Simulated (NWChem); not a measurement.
# C₂HF₂Ge: optimise calculation

System: C₂HF₂Ge, multiplicity 2, SMILES C#[C][Ge]([F])[F].
Method: HF/3-21G, UHF (NWChem 7.3.0).

The geometry comes from this level: PBE0-D4/def2-TZVP.

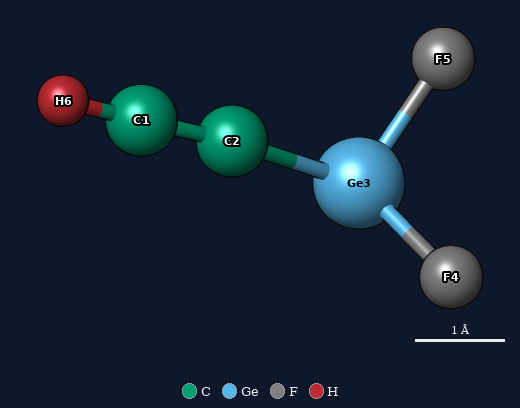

Fig. 1: The structure (ball-and-stick view, seen at a tilt; atoms are numbered from 1 in the order of the input). Sticks mark near contacts.

Input file:
```
echo
START mol
memory total 2200 mb
charge 0
GEOMETRY units angstroms
   C     -0.190100     0.518400     1.692900
   C     -0.131400     0.204200     0.530300
   Ge    -0.289600    -0.139700    -1.323100
   F     -0.276600    -1.850600    -1.565100
   F      1.142900     0.424100    -2.108200
   H     -0.213200     0.779700     2.727000
END
BASIS spherical bse
   * library 3-21G
END
SCF
   nopen 1
   uhf
   thresh 1e-07
   maxiter 80
   print low
END
DRIVER
   maxiter 60
END
FREQ
   temp 3 298.15 600 900
END
TASK scf optimize
TASK scf frequencies
```

Hardware: 1 thread of AMD EPYC (Zen 3), 24 GiB of memory available, shared host.

Launch command:
```bash
nwchem mol.nw > mol.out
```

What the program printed:
```
============================== echo of input deck ==============================
echo
START mol
memory total 2200 mb
charge 0
GEOMETRY units angstroms
   C     -0.190100     0.518400     1.692900
   C     -0.131400     0.204200     0.530300
   Ge    -0.289600    -0.139700    -1.323100
   F     -0.276600    -1.850600    -1.565100
   F      1.142900     0.424100    -2.108200
   H     -0.213200     0.779700     2.727000
END
BASIS spherical bse
   * library 3-21G
END
SCF
   nopen 1
   uhf
   thresh 1e-07
   maxiter 80
   print low
END
DRIVER
   maxiter 60
END
FREQ
   temp 3 298.15 600 900
END
TASK scf optimize
TASK scf frequencies
================================================================================

             Northwest Computational Chemistry Package (NWChem) 7.3.0
             --------------------------------------------------------

           Job information
           ---------------

    nwchem branch   = 7.3.0
    use scalapack   = T
    input           = mol.nw
    prefix          = mol.
    data base       = ./mol.db
    status          = startup
    nproc           =        1

           Memory information
           ------------------

    heap     =     72089598 doubles =      550.0 Mbytes
    stack    =     72089595 doubles =      550.0 Mbytes
    global   =    144179200 doubles =     1100.0 Mbytes (distinct from heap & stack)
    total    =    288358393 doubles =     2200.0 Mbytes
    verify   = yes
    hardfail = no

           Directory information
           ---------------------

  0 permanent = .
  0 scratch   = .

                                NWChem Input Module
                                -------------------

 Scaling coordinates for geometry "geometry" by  1.889725989
 (inverse scale =  0.529177249)

 CS  symmetry detected

          ------
          auto-z
          ------
 !! There are insufficient internal variables: expected    11 got    12
 !! Either AUTOZ failed or your geometry has changed so much that the
 !! coordinates should be regenerated.
 ------------------------------------------------------------------------
 geom_binvr: #indep variables incorrect             1100012
 ------------------------------------------------------------------------
 ------------------------------------------------------------------------
  current input line :
    12: END
 ------------------------------------------------------------------------
 ------------------------------------------------------------------------
 There is an error related to the specified geometry
 ------------------------------------------------------------------------

0:geom_binvr: #indep variables incorrect:Received an Error in Communication
  Errorcode: 1100012
```

What the run reported:

| quantity | value |
| --- | --- |
| outcome | refused by the program |

What went wrong:

The program refused the input: “geom_binvr: #indep variables incorrect”

Cost: the NWChem run behind this (6 atoms in its input) lasted 0.54 s of wall time on one thread of AMD EPYC 7B13 (Zen 3). The machine was shared, so the time is rough.
